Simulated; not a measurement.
CH₅AlO (SMILES C[O][AlH2])

The calculation's input:

```
crystal:
  periodic: [false, false, false]
  atoms:
    - {symbol: C, position_ang: [-0.458701, 1.087280, -0.422268]}
    - {symbol: O, position_ang: [-0.579766, -0.252191, -0.043855]}
    - {symbol: Al, position_ang: [0.505619, -1.418557, 0.507597]}
    - {symbol: H, position_ang: [-0.793323, 1.217557, -1.456709]}
    - {symbol: H, position_ang: [0.573285, 1.454590, -0.349864]}
    - {symbol: H, position_ang: [-1.088263, 1.716895, 0.215156]}
    - {symbol: H, position_ang: [2.031567, -1.021609, 0.673239]}
    - {symbol: H, position_ang: [-0.098216, -2.841165, 0.820805]}
basis:
  gaussian: {orbitals: def2-TZVPP}
hamiltonian: {xc: pbe0, dispersion: d4}
output: {orbitals: {seedname: orbitals}}
```

Command:

```sh
dft run in.yaml --threads 4 --pin off --events-out ev --progress --plain --max-ram 10444MiB
```

Geometry: PBE0-D4/def2-TZVP.

Theory: RKS PBE0-D4/def2-TZVPP.

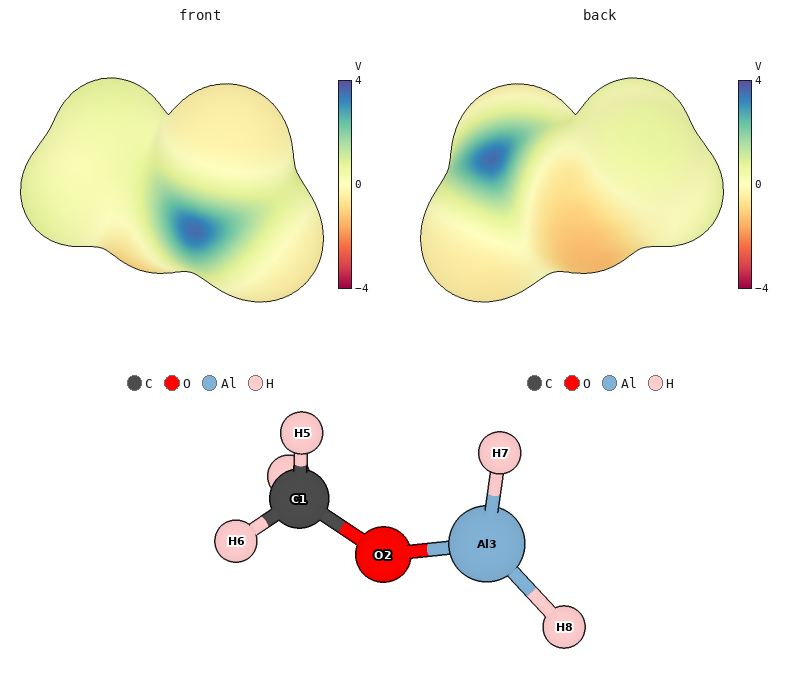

Figure 1. The molecular electrostatic potential painted on the density surface at 0.002 e/bohr³, seen from the front and from behind; red is negative and blue positive. The bare structure is drawn below in the same view.

Where is the surface potential most negative and most positive?

The most negative region (about −1.3 V) lies over O2, the most positive (about +3.4 V) over Al3. O2 is a likely acceptor of a hydrogen bond.

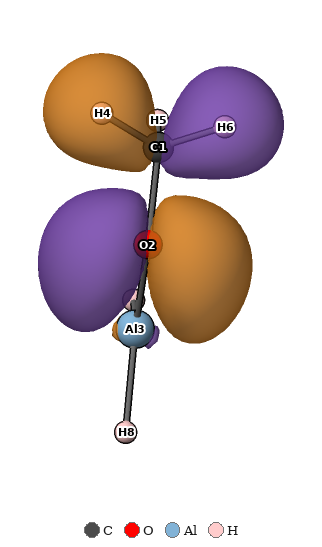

Figure 2. The HOMO−1 at ±0.1 Å⁻³ᐟ² (orange and purple are the two phases), seen at an oblique angle.

Where does this orbital lie, and at what energy?

Its weight (Hirshfeld) is mainly on O2 (about 55 %), C1 (about 15 %), H4 (about 10 %) and H6 (about 10 %). Its energy is −8.23 eV.

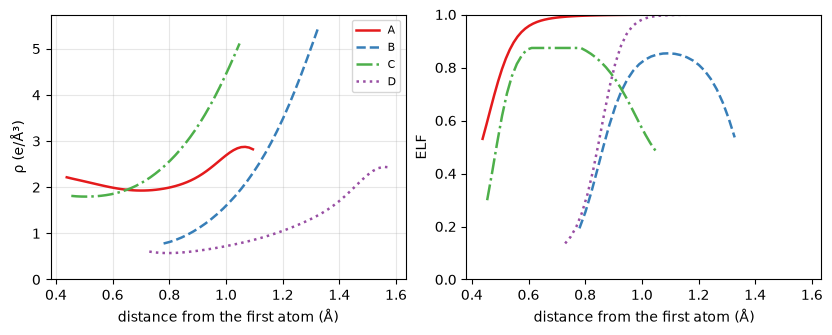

Figure 3. Total electron density and electron localisation function along straight lines between neighbouring atoms. The curves leave out the atomic cores.

Which curve belongs to which contact (Al–H, Al–O, C–H and C–O)? The first atom named is at distance zero.

Curve A: C–H (1.09 Å): the density is about 2.1 e/Å³ at the midpoint; the ELF climbs to about 1 towards the hydrogen, as it does in any bond to H; a covalent bond by its length. Curve B: Al–O (1.69 Å): ρ at the midpoint is about 0.91 e/Å³; the ELF peaks at about 0.85 in the valence shell of O, 0.6 Å from its nucleus, and is about 0.40 at the midpoint. Curve C: C–O (1.40 Å): the density is about 2.1 e/Å³ at the midpoint, with its minimum of 1.8 e/Å³ about 0.5 Å from C; the ELF peaks at about 0.85 between the atoms, as expected for a shared but strongly polarised pair. Curve D: Al–H (1.58 Å): the density is about 0.57 e/Å³ at the midpoint; the ELF climbs to about 1 towards the hydrogen.

Cost: the PBE0-D4/def2-TZVPP single point behind this (8 atoms in its input) took 0.9 s of wall time on 4 threads of Arm Neoverse V2. The host was shared, so the time is rough. The program was a development build.
